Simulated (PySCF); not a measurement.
**Geometry relaxation, with input and output: GaClF (part 1 of 3)**

System: GaClF, multiplicity 2, SMILES [F][Ga][Cl].
Method: SVWN5/cc-pwCVDZ, UKS (PySCF 2.14.0).

The geometry comes from this level: PBE0-D4/def2-TZVP.

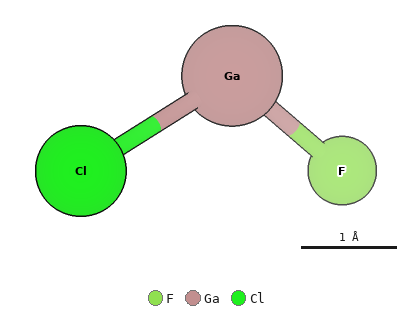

Figure 1. The structure as given in the input (ball-and-stick view, seen at a tilt). Sticks mark near contacts. Bond lengths as drawn: Cl–Ga 2.16 Å and F–Ga 1.76 Å.

### Input (input.py)
```python
from pyscf import gto, dft
from pyscf.geomopt.geometric_solver import kernel as optimise

mol = gto.M(
    atom='''
F       -1.421100       0.295900      -0.754800
Ga       0.066400       0.649600       0.112200
Cl       1.343900      -1.010300       0.629300
''',
    basis='cc-pwcvdz',
    charge=0,
    verbose=3,
    spin=1,
    max_memory=1860,
)

ks = dft.UKS(mol, xc='svwn')
ks.conv_tol = 1e-10
ks.grids.level = 4
converged, mol_eq = optimise(ks, maxsteps=60, convergence_set='GAU_TIGHT')
print('converged:', converged)
print(mol_eq.tostring())

ks.reset(mol_eq)
mol = mol_eq
ks.kernel()
if not ks.converged:
    ks = ks.newton().run(ks.mo_coeff, ks.mo_occ)
e_tot = ks.e_tot
print('Final energy', e_tot)
```

Hardware: 1 thread of Arm Neoverse V1, 24 GiB of memory available, shared host.

Launch command:
```bash
OMP_NUM_THREADS=1 python input.py
```

### What the program printed
```
#|     Arguments passed to driver run_optimizer():      |#
convergence_set           GAU_TIGHT
customengine              <pyscf.geomopt.geometric_solver.PySCFEngine object>
maxiter                   60
----------------------------------------------------------
Custom engine selected.
Bonds will be generated from interatomic distances less than 1.20 times sum of covalent radii
9 internal coordinates being used (instead of 9 Cartesians)
Internal coordinate system (atoms numbered from 1):
Distance 1-2
Distance 2-3
Angle 1-2-3
Translation-X 1-3
Translation-Y 1-3
Translation-Z 1-3
Rotation-A 1-3
Rotation-B 1-3
Rotation-C 1-3
<class 'geometric.internal.Distance'> : 2
<class 'geometric.internal.Angle'> : 1
<class 'geometric.internal.TranslationX'> : 1
<class 'geometric.internal.TranslationY'> : 1
<class 'geometric.internal.TranslationZ'> : 1
<class 'geometric.internal.RotationA'> : 1
<class 'geometric.internal.RotationB'> : 1
<class 'geometric.internal.RotationC'> : 1
> ===== Optimization Info: ====
> Job type: Energy minimization
> Maximum number of optimization cycles: 60
> Initial / maximum trust radius (Angstrom): 0.100 / 0.300
> Convergence Criteria:
> Will converge when all 5 criteria are reached:
>  |Delta-E| < 1.00e-06
>  RMS-Grad  < 1.00e-05
>  Max-Grad  < 1.50e-05
>  RMS-Disp  < 4.00e-05
>  Max-Disp  < 6.00e-05
> === End Optimization Info ===

Geometry optimization cycle 1
Cartesian coordinates (Angstrom)
 Atom        New coordinates             dX        dY        dZ
   F  -1.421100   0.295900  -0.754800    0.000000  0.000000  0.000000
  Ga   0.066400   0.649600   0.112200   -0.000000  0.000000  0.000000
  Cl   1.343900  -1.010300   0.629300    0.000000  0.000000  0.000000

WARN: Mole.unit (angstrom) is changed to Bohr

WARN: HOMO -0.206078875898882 >= LUMO -0.206078875898882

converged SCF energy = -2479.82334063667  <S^2> = 0.7510204  2S+1 = 2.0010201
--------------- UKS_Scanner gradients ---------------
         x                y                z
0 F    -0.0067119179    -0.0018838030    -0.0039845661
1 Ga     0.0053767363     0.0042022392     0.0034826057
2 Cl     0.0013601177    -0.0022103394     0.0005216732
----------------------------------------------
cycle 1: E = -2479.82334064  dE = -2479.82  norm(grad) = 0.0114096
Step    0 : Gradient = 6.587e-03/8.030e-03 (rms/max) Energy = -2479.8233406367
Hessian Eigenvalues: 5.00000e-02 5.00000e-02 5.00000e-02 ... 2.13843e-01 2.50000e-01 2.97554e-01

Geometry optimization cycle 2
Cartesian coordinates (Angstrom)
 Atom        New coordinates             dX        dY        dZ
   F  -1.414257   0.294502  -0.750269    0.006843 -0.001398  0.004531
  Ga   0.061856   0.643604   0.109092   -0.004544 -0.005996 -0.003108
  Cl   1.340809  -1.006338   0.627252   -0.003091  0.003962 -0.002048
converged SCF energy = -2479.82349984951  <S^2> = 0.75101182  2S+1 = 2.0010116
--------------- UKS_Scanner gradients ---------------
         x                y                z
0 F    -0.0012533708    -0.0004620571    -0.0007862052
1 Ga     0.0008707802     0.0013844023     0.0006535759
2 Cl     0.0004087692    -0.0008211064     0.0001534922
----------------------------------------------
cycle 2: E = -2479.82349985  dE = -0.000159213  norm(grad) = 0.00252377
Step    1 : Displace = 7.217e-03/8.805e-03 (rms/max) Trust = 1.000e-01 (=) Grad = 1.457e-03/1.761e-03 (rms/max) E (change) = -2479.8234998495 (-1.592e-04) Quality = 1.241
Hessian Eigenvalues: 4.97366e-02 5.00000e-02 5.00000e-02 ... 1.86036e-01 2.39417e-01 2.78083e-01

Geometry optimization cycle 3
Cartesian coordinates (Angstrom)
 Atom        New coordinates             dX        dY        dZ
   F  -1.413861   0.292899  -0.749134    0.000396 -0.001603  0.001135
  Ga   0.059925   0.639275   0.107642   -0.001932 -0.004328 -0.001449
  Cl   1.341262  -1.004599   0.626703    0.000453  0.001739 -0.000549
converged SCF energy = -2479.8235103117  <S^2> = 0.75100924  2S+1 = 2.001009
--------------- UKS_Scanner gradients ---------------
         x                y                z
0 F     0.0002641884    -0.0000028008     0.0001100027
1 Ga    -0.0002273676     0.0002619578    -0.0000855305
2 Cl    -0.0000089125    -0.0001626383    -0.0000021390
----------------------------------------------
cycle 3: E = -2479.82351031  dE = -1.04622e-05  norm(grad) = 0.000485873
Step    2 : Displace = 2.485e-03/3.317e-03 (rms/max) Trust = 1.414e-01 (+) Grad = 2.805e-04/3.573e-04 (rms/max) E (change) = -2479.8235103117 (-1.046e-05) Quality = 1.046
Hessian Eigenvalues: 4.60529e-02 5.00000e-02 5.00000e-02 ... 1.63431e-01 2.32180e-01 3.31833e-01

Geometry optimization cycle 4
Cartesian coordinates (Angstrom)
 Atom        New coordinates             dX        dY        dZ
   F  -1.415365   0.291244  -0.749220   -0.001504 -0.001656 -0.000086
  Ga   0.059034   0.636975   0.106979   -0.000891 -0.002300 -0.000664
  Cl   1.342640  -1.004191   0.626640    0.001379  0.000408 -0.000063
converged SCF energy = -2479.8235111753  <S^2> = 0.75100918  2S+1 = 2.0010089
--------------- UKS_Scanner gradients ---------------
         x                y                z
0 F     0.0002154164     0.0000378525     0.0000875912
1 Ga    -0.0001171643     0.0000814899    -0.0000452227
2 Cl    -0.0000699258    -0.0000243690    -0.0000199336
----------------------------------------------
cycle 4: E = -2479.82351118  dE = -8.63604e-07  norm(grad) = 0.000289488
Step    3 : Displace = 1.077e-03/1.216e-03 (rms/max) Trust = 2.000e-01 (+) Grad = 1.671e-04/2.356e-04 (rms/max) E (change) = -2479.8235111753 (-8.636e-07) Quality = 1.110
Hessian Eigenvalues: 1.67582e-02 5.00000e-02 5.00000e-02 ... 1.83112e-01 2.23799e-01 2.78330e-01

Geometry optimization cycle 5
Cartesian coordinates (Angstrom)
 Atom        New coordinates             dX        dY        dZ
   F  -1.420175   0.284729  -0.749410   -0.004810 -0.006515 -0.000190
  Ga   0.055938   0.630601   0.104855   -0.003095 -0.006374 -0.002124
  Cl   1.347005  -1.003344   0.626143    0.004364  0.000847 -0.000496
converged SCF energy = -2479.82351161134  <S^2> = 0.75100951  2S+1 = 2.0010093
--------------- UKS_Scanner gradients ---------------
         x                y                z
0 F    -0.0000183329     0.0001083386    -0.0000352173
1 Ga     0.0001541223    -0.0001785201     0.0000746513
2 Cl    -0.0001083749     0.0001634334    -0.0000193828
----------------------------------------------
cycle 5: E = -2479.82351161  dE = -4.3604e-07  norm(grad) = 0.000336661
Step    4 : Displace = 2.676e-03/2.938e-03 (rms/max) Trust = 2.828e-01 (+) Grad = 1.944e-04/2.474e-04 (rms/max) E (change) = -2479.8235116113 (-4.360e-07) Quality = 0.275
Hessian Eigenvalues: 9.23425e-03 5.00000e-02 5.00000e-02 ... 2.14460e-01 2.25413e-01 3.18475e-01

Geometry optimization cycle 6
Cartesian coordinates (Angstrom)
 Atom        New coordinates             dX        dY        dZ
   F  -1.423449   0.278362  -0.749219   -0.003273 -0.006367  0.000191
  Ga   0.053347   0.626534   0.103247   -0.002591 -0.004067 -0.001607
  Cl   1.349958  -1.002870   0.625317    0.002953  0.000474 -0.000826
converged SCF energy = -2479.82351137337  <S^2> = 0.75100978  2S+1 = 2.0010095
--------------- UKS_Scanner gradients ---------------
         x                y                z
0 F    -0.0000936297     0.0001447404    -0.0000751535
1 Ga     0.0001913904    -0.0002232374     0.0000897400
2 Cl    -0.0000736136     0.0001736403     0.0000009089
----------------------------------------------
cycle 6: E = -2479.82351137  dE = 2.37978e-07  norm(grad) = 0.00040676
Step    5 : Displace = 1.127e-03/1.245e-03 (rms/max) Trust = 2.828e-01 (=) Grad = 2.348e-04/3.074e-04 (rms/max) E (change) = -2479.8235113734 (+2.380e-07) Quality = -0.383
Hessian Eigenvalues: 1.99019e-03 4.99993e-02 5.00000e-02 ... 1.91568e-01 2.54842e-01 3.59711e-01

Geometry optimization cycle 7
Cartesian coordinates (Angstrom)
 Atom        New coordinates             dX        dY        dZ
   F  -1.427224   0.268797  -0.748601   -0.003776 -0.009565  0.000618
  Ga   0.049906   0.622087   0.101285   -0.003440 -0.004447 -0.001963
  Cl   1.353366  -1.002379   0.623841    0.003409  0.000492 -0.001475
converged SCF energy = -2479.8235114866  <S^2> = 0.75101013  2S+1 = 2.0010099
--------------- UKS_Scanner gradients ---------------
         x                y                z
0 F    -0.0001302888     0.0001636397    -0.0000975775
1 Ga     0.0001319009    -0.0001455989     0.0000660460
2 Cl     0.0000151691     0.0000819334     0.0000385360
----------------------------------------------
cycle 7: E = -2479.82351149  dE = -1.13236e-07  norm(grad) = 0.000323515
Step    6 : Displace = 5.779e-04/7.028e-04 (rms/max) Trust = 5.636e-04 (-) Grad = 1.868e-04/2.308e-04 (rms/max) E (change) = -2479.8235114866 (-1.132e-07) Quality = 0.071
Poor-quality step dominated by net translation/rotation detected; will project out net forces and torques past this point.
Hessian Eigenvalues: 2.44231e-04 4.99716e-02 5.00000e-02 ... 1.06572e-01 2.80621e-01 5.10688e-01

Geometry optimization cycle 8
Cartesian coordinates (Angstrom)
 Atom        New coordinates             dX        dY        dZ
   F  -1.427028   0.268002  -0.748417    0.000196 -0.000795  0.000184
  Ga   0.049798   0.622411   0.101291   -0.000109  0.000323  0.000006
  Cl   1.353167  -1.002446   0.623591   -0.000199 -0.000067 -0.000251
converged SCF energy = -2479.82351181522  <S^2> = 0.75101007  2S+1 = 2.0010098
--------------- UKS_Scanner gradients ---------------
         x                y                z
0 F    -0.0000823012     0.0001546510    -0.0000729693
1 Ga     0.0000660180    -0.0000901492     0.0000363604
2 Cl     0.0000313754     0.0000368543     0.0000422098
----------------------------------------------
cycle 8: E = -2479.82351182  dE = -3.28617e-07  norm(grad) = 0.000232264
Step    7 : Displace = 4.732e-04/5.172e-04 (rms/max) Trust = 2.818e-04 (-) Grad = 1.268e-04/1.422e-04 (rms/max) E (change) = -2479.8235118152 (-3.286e-07) Quality = 0.812
Hessian Eigenvalues: 1.83491e-04 4.93980e-02 4.99997e-02 ... 1.86787e-01 2.97011e-01 4.02314e-01

Geometry optimization cycle 9
Cartesian coordinates (Angstrom)
 Atom        New coordinates             dX        dY        dZ
   F  -1.426730   0.267741  -0.748305    0.000299 -0.000262  0.000112
  Ga   0.049854   0.622797   0.101364    0.000056  0.000386  0.000074
  Cl   1.352821  -1.002513   0.623409   -0.000346 -0.000067 -0.000182
converged SCF energy = -2479.8235120102  <S^2> = 0.75100998  2S+1 = 2.0010097
--------------- UKS_Scanner gradients ---------------
         x                y                z
0 F    -0.0000431747     0.0001470959    -0.0000528332
1 Ga     0.0000290810    -0.0000656425     0.0000190404
2 Cl     0.0000282005     0.0000207675     0.0000386555
----------------------------------------------
cycle 9: E = -2479.82351201  dE = -1.94985e-07  norm(grad) = 0.000185824
Step    8 : Displace = 3.997e-04/4.464e-04 (rms/max) Trust = 3.985e-04 (+) Grad = 9.956e-05/1.087e-04 (rms/max) E (change) = -2479.8235120102 (-1.950e-07) Quality = 0.742
Hessian Eigenvalues: 1.94466e-03 4.99944e-02 5.00000e-02 ... 8.14492e-02 2.26003e-01 3.66801e-01

Geometry optimization cycle 10
Cartesian coordinates (Angstrom)
 Atom        New coordinates             dX        dY        dZ
   F  -1.426461   0.267417  -0.748192    0.000269 -0.000323  0.000114
  Ga   0.049922   0.623134   0.101443    0.000068  0.000337  0.000079
  Cl   1.352473  -1.002556   0.623208   -0.000347 -0.000043 -0.000200
converged SCF energy = -2479.82351215488  <S^2> = 0.75100991  2S+1 = 2.0010097
--------------- UKS_Scanner gradients ---------------
         x                y                z
0 F    -0.0000187612     0.0001364436    -0.0000411190
1 Ga     0.0000157778    -0.0000495371     0.0000136599
2 Cl     0.0000160907     0.0000161620     0.0000315563
----------------------------------------------
cycle 10: E = -2479.82351215  dE = -1.44673e-07  norm(grad) = 0.000158319
Step    9 : Displace = 3.985e-04/4.398e-04 (rms/max) Trust = 3.985e-04 (=) Grad = 8.168e-05/9.497e-05 (rms/max) E (change) = -2479.8235121549 (-1.447e-07) Quality = 0.731
Hessian Eigenvalues: 1.99256e-03 4.99784e-02 5.00000e-02 ... 7.95541e-02 2.26825e-01 3.71316e-01

Geometry optimization cycle 11
Cartesian coordinates (Angstrom)
 Atom        New coordinates             dX        dY        dZ
   F  -1.426194   0.267111  -0.748083    0.000266 -0.000307  0.000108
  Ga   0.050005   0.623487   0.101532    0.000083  0.000353  0.000089
  Cl   1.352123  -1.002611   0.623011   -0.000351 -0.000055 -0.000198
converged SCF energy = -2479.82351225704  <S^2> = 0.75100981  2S+1 = 2.0010096
--------------- UKS_Scanner gradients ---------------
         x                y                z
0 F    -0.0000045540     0.0001229319    -0.0000353231
1 Ga     0.0000129186    -0.0000305913     0.0000143317
2 Cl     0.0000037469     0.0000115635     0.0000243319
----------------------------------------------
cycle 11: E = -2479.82351226  dE = -1.02159e-07  norm(grad) = 0.000135752
Step   10 : Displace = 3.995e-04/4.354e-04 (rms/max) Trust = 3.985e-04 (=) Grad = 6.436e-05/7.735e-05 (rms/max) E (change) = -2479.8235122570 (-1.022e-07) Quality = 0.640
Hessian Eigenvalues: 1.99239e-03 4.99273e-02 5.00000e-02 ... 8.02163e-02 2.25333e-01 3.72398e-01

Geometry optimization cycle 12
Cartesian coordinates (Angstrom)
 Atom        New coordinates             dX        dY        dZ
   F  -1.425928   0.266815  -0.747976    0.000266 -0.000296  0.000108
  Ga   0.050096   0.623843   0.101627    0.000091  0.000356  0.000094
  Cl   1.351765  -1.002680   0.622809   -0.000358 -0.000068 -0.000202
converged SCF energy = -2479.82351231761  <S^2> = 0.75100974  2S+1 = 2.0010095
```

Run time: the PySCF run behind this (3 atoms in its input) took 6.3 min (wall time) on one thread of Arm Neoverse V1. The machine was shared with other jobs, which can slow a run.
